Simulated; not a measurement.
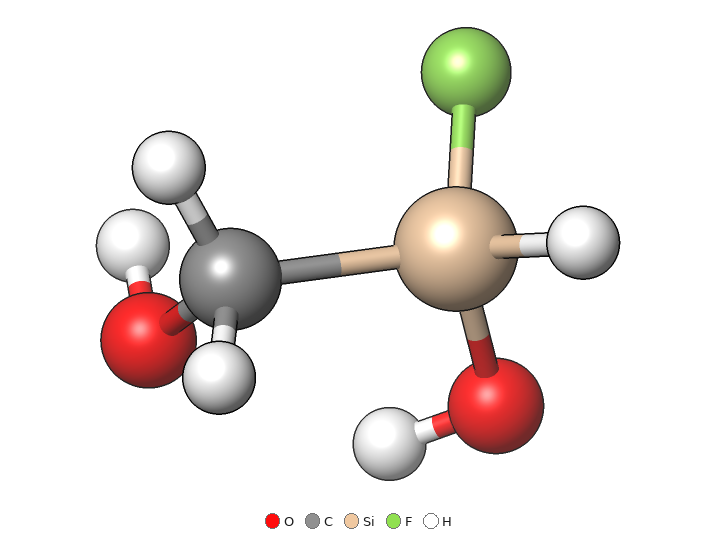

The geometry was computed by an optimisation with PBE-D4/def2-SVP. No frequency run is at hand to confirm it as a minimum.

Draw it as a skeletal formula.

SMILES: OC[Si@@H](O)F

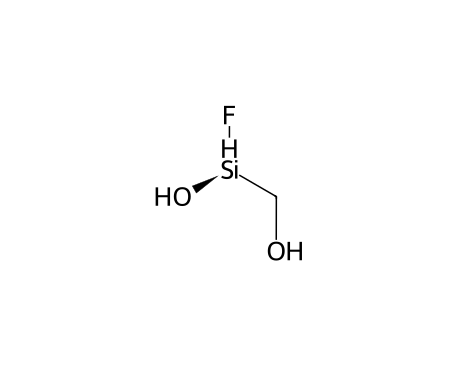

A run of the calculation behind this (10 atoms in its input) took 16 s on 4 threads of Arm Neoverse V1. The host was shared, so the time is rough. The program was a development build.
